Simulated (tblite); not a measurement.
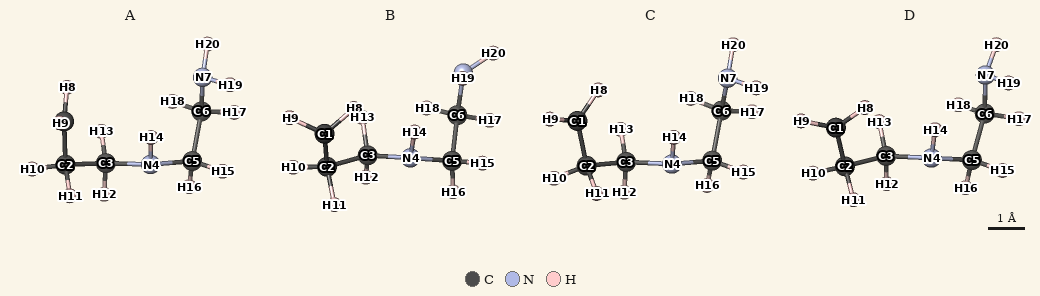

4 geometries from one relaxation of C$_{5}$H$_{13}$N$_{2}$ (multiplicity 2), in shuffled order. Style: ball-and-stick. Shown at a tilt.

All numbers below come from GFN2-xTB geometry optimisation, gas phase in tblite 0.8.0. 

**Order the frames from highest to lowest energy.**

B, D, C, A. They are steps 0, 43, 115, 195, at +0.998 eV, +0.065 eV, +0.019 eV relative to the last. The largest move after the best rigid fit is that of H8, 1.28 Å. Largest moves by element: H 1.28 Å, C 0.47 Å, N 0.40 Å. Near-neighbour distances that change, for instance: C2–H11 1.157 → 1.091 Å, C3–N4 1.402 → 1.449 Å, N7–H20 1.060 → 1.014 Å, C3–H13 1.145 → 1.102 Å. Bond angles that change, for instance: C2–C1–H9 110.1° → 121.5°, N4–C3–H12 115.6° → 107.9°, C5–C6–N7 116.6° → 109.0°. Groups turn about C6–N7 by about 55°. Over 195 geometry steps the energy falls by 0.998 eV. Cost: 1.2 s on 1 thread of Arm Neoverse V1, on a shared host.
